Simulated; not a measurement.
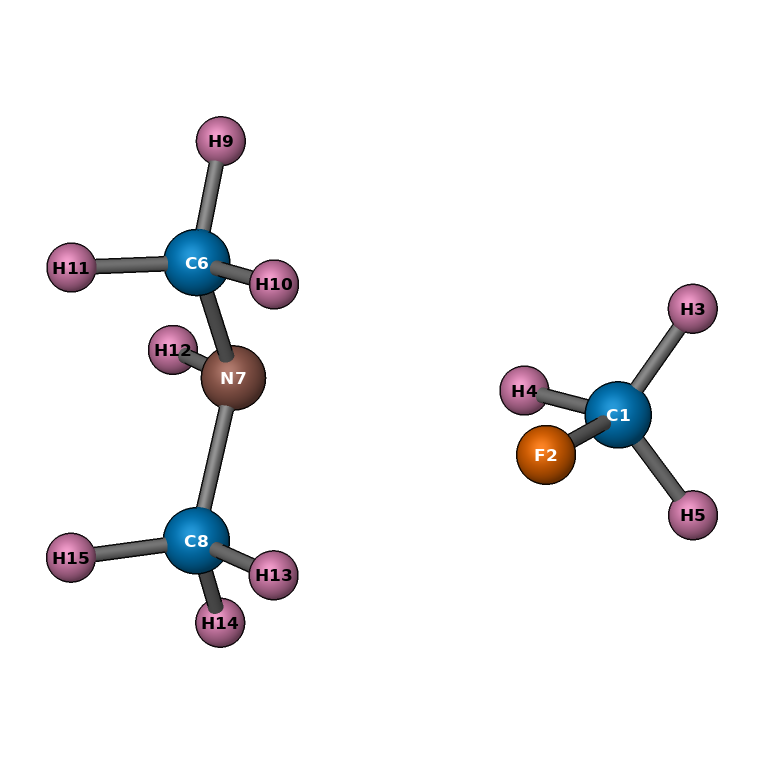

The questions are on Mulliken charges. The geometry was computed by an optimisation with PBE0-D4/def2-TZVP. No frequency run is at hand to confirm it as a minimum. Method: RKS PBE0-D4/def2-TZVP.

Give the Mulliken charges atom by atom.

```tsv
atom	value (e)
C1	−0.14
F2	−0.25
H3	0.12
H4	0.15
H5	0.12
C6	−0.29
N7	−0.35
C8	−0.29
H9	0.12
H10	0.14
H11	0.10
H12	0.20
H13	0.14
H14	0.12
H15	0.10
```

Mulliken values depend strongly on the basis set and can even reverse the polarity of a bond.

The PBE0-D4/def2-TZVP relaxation behind this (15 atoms in its input) took 21 s of wall time on one NVIDIA H100 GPU, with 2 threads (processor not recorded). The GPU was shared with other jobs. The program was a development build.
